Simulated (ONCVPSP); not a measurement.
## La: pseudopotential generation

System: lanthanum (La, Z = 57), core [Kr] 4d10, reference valence 5s2 5p6 (an ion of charge +3), valence charge 11.
Method: ONCV potential, PBEsol, scalar-relativistic, made with ONCVPSP 4.0.1.

### Input
```
# ATOM AND REFERENCE CONFIGURATION
# atsym  z   nc   nv     iexc    psfile
  La 57.00    9    2  -116133      upf
#
#   n    l    f
    1    0    2.00
    2    0    2.00
    2    1    6.00
    3    0    2.00
    3    1    6.00
    3    2   10.00
    4    0    2.00
    4    1    6.00
    4    2   10.00
    5    0    2.00
    5    1    6.00
#
# PSEUDOPOTENTIAL AND OPTIMIZATION
# lmax
    3
#
#   l,   rc,      ep,       ncon, nbas, qcut
    0    2.40    0.00    4    7    5.70
    1    2.45    0.00    4    9    4.40
    2    2.70    0.07    3    6    4.10
    3    1.95    0.25    4    8    5.40
#
# LOCAL POTENTIAL
# lloc, lpopt,  rc(5),   dvloc0
    4    1    1.90    1.00
#
# VANDERBILT-KLEINMAN-BYLANDER PROJECTORs
# l, nproj, debl
    0    3    2.80
    1    2    1.20
    2    2    0.40
    3    2    4.00
#
# MODEL CORE CHARGE
# icmod, fcfact, rcfact
    3    2.25    1.65
#
# LOG DERIVATIVE ANALYSIS
# epsh1, epsh2, depsh
   -4.00    5.00    0.02
#
# OUTPUT GRID
# rlmax, drl
    6.00    0.01
#
# TEST CONFIGURATIONS
# ncnf
    4
# nvcnf
#   n    l    f
    4
    5    0    2.00
    5    1    6.00
    5    2    1.00
    6    0    2.00
#
    4
    5    0    2.00
    5    1    6.00
    5    2    1.00
    6    0    1.00
#
    3
    5    0    2.00
    5    1    6.00
    5    2    1.00
#
    4
    5    0    2.00
    5    1    6.00
    4    3    1.00
    5    2    1.00
#
```

Hardware: 1 CPU thread, shared host.

Run as:
```bash
oncvpsp.x < La.dat > La.out
```

### Output (extracts)
```
ONCVPSP  (Optimized Norm-Conservinng Vanderbilt PSeudopotential)
scalar-relativistic version 4.0.1

#   n    l    f        energy (Ha)
    1    0    2.00    -1.4243344E+03
    2    0    2.00    -2.2747919E+02
    2    1    6.00    -2.0399620E+02
    3    0    2.00    -4.9325331E+01
    3    1    6.00    -4.1827831E+01
    3    2   10.00    -3.1050552E+01
    4    0    2.00    -1.0637798E+01
    4    1    6.00    -8.1986733E+00
    4    2   10.00    -4.6698979E+00
    5    0    2.00    -2.2679502E+00
    5    1    6.00    -1.6450846E+00

Reference configufation results
  iterations    21
  all-electron total energy (Ha)   -8.48869041D+03

Begin loop to  construct optimized pseudo wave functions
and semi-local pseudopoentials for all angular momenta

WARNING wellstate: moderately localized bound state found for n= 6 l=  0
WARNING scattering state with energy  0.05000000
WARNING will be used for the first projector

   Wellstate for l =  0  n =  7
     eigenvalue =   0.0500
     asymptotic potential =   0.5500
     half-point radius =  4.1418

   Wellstate for l =  0  n =  9
     eigenvalue =   2.8500
     asymptotic potential =   3.3500
     half-point radius =  4.3123

Calculating optimized projector #   1

 for l=   0

    Fraction of norm inside rc  0.943720
    Optimizing pswf for qcut=   5.70 a_B^-1,  ecut=  16.25 Ha
    Residual kinetic energy error=  2.41D-07 Ha

    Energy error per electron        Cutoff
         Ha          eV             Ha
         0.01000     0.27211        7.61
         0.00100     0.02721       10.24
         0.00010     0.00272       12.21
         0.00001     0.00027       13.68

Calculating optimized projector #   2

 for l=   0

    Fraction of norm inside rc  0.096425
    Optimizing pswf for qcut=   5.70 a_B^-1,  ecut=  16.25 Ha
    Residual kinetic energy error=  1.08D-06 Ha

    Energy error per electron        Cutoff
         Ha          eV             Ha
         0.01000     0.27211        7.54
         0.00100     0.02721       10.61
         0.00010     0.00272       12.81
         0.00001     0.00027       14.60

Calculating optimized projector #   3

 for l=   0

    Fraction of norm inside rc  0.066011
    Optimizing pswf for qcut=   5.70 a_B^-1,  ecut=  16.25 Ha
    Residual kinetic energy error=  4.44D-05 Ha

    Energy error per electron        Cutoff
         Ha          eV             Ha
         0.01000     0.27211       10.09
         0.00100     0.02721       13.01
         0.00010     0.00272       15.75
         0.00001     0.00027       21.70

WARNING wellstate: negative energy specified for n= 6 l=  1
WARNING scattering state with energy  0.25000000
WARNING will be used for the first projector

   Wellstate for l =  1  n =  7
     eigenvalue =   0.2500
     asymptotic potential =   0.7500
     half-point radius =  4.4601

Calculating optimized projector #   1

 for l=   1

    Fraction of norm inside rc  0.882681
    Optimizing pswf for qcut=   4.39 a_B^-1,  ecut=   9.64 Ha
    Residual kinetic energy error=  3.39D-05 Ha

    Energy error per electron        Cutoff
         Ha          eV             Ha
         0.01000     0.27211        3.61
         0.00100     0.02721        4.99
         0.00010     0.00272        8.28
         0.00001     0.00027       28.62

Calculating optimized projector #   2

 for l=   1

    Fraction of norm inside rc  0.092341
    Optimizing pswf for qcut=   4.39 a_B^-1,  ecut=   9.64 Ha
    Residual kinetic energy error=  1.78D-04 Ha

    Energy error per electron        Cutoff
         Ha          eV             Ha
         0.01000     0.27211        3.83
         0.00100     0.02721        5.68
         0.00010     0.00272       12.00
         0.00001     0.00027       49.86

WARNING wellstate: moderately localized bound state found for n= 5 l=  2
WARNING scattering state with energy  0.05000000
WARNING will be used for the first projector

   Wellstate for l =  2  n =  7
     eigenvalue =   0.0500
     asymptotic potential =   0.5500
     half-point radius =  7.5579

   Wellstate for l =  2  n =  7
     eigenvalue =   0.4500
     asymptotic potential =   0.9500
     half-point radius =  5.2484

Calculating optimized projector #   1

 for l=   2

    Fraction of norm inside rc  0.080390
    Optimizing pswf for qcut=   4.10 a_B^-1,  ecut=   8.40 Ha
    Residual kinetic energy error=  4.62D-05 Ha
 ERROR pspot:  first pseudo wave function has node,          program will stop
 ERROR pspot: try changing psp parameters for this l
```

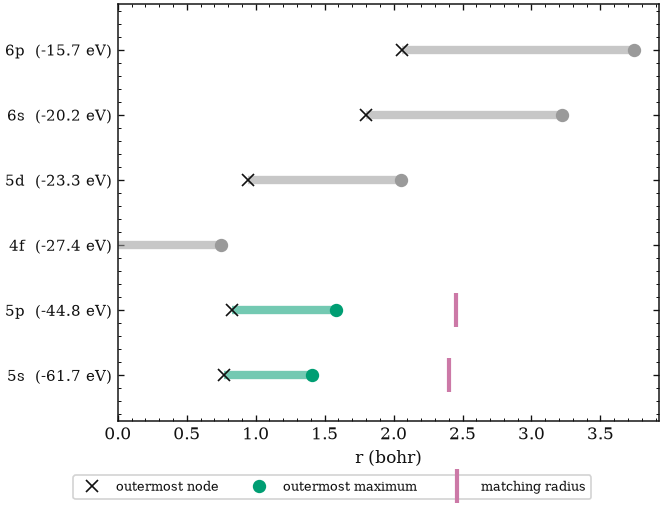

Figure 1. Outer shells of the all-electron reference atom: each bar runs from the outermost node (or the nucleus) to the outermost maximum of u(r); the tick is the radius chosen for the pseudo-wave. Shells without a tick have no pseudo-wave of their own. Levels, nodes and maxima are from ld1.x, scalar-relativistic.

- Radii against the shells: 5s: 2.40 bohr, outside the maximum; 5p: 2.45 bohr, outside the maximum.

### Outcome

```
 quantity                value
  outcome  ended with an error
wall time                1.4 s
```

### What went wrong

The generator stopped with the message “ERROR pspot: first pseudo wave function has node, program will stop”. In words: the optimised pseudo-wave of the first projector has a node, so the radial equation cannot be inverted for a potential. It was at work on the d channel when it stopped.
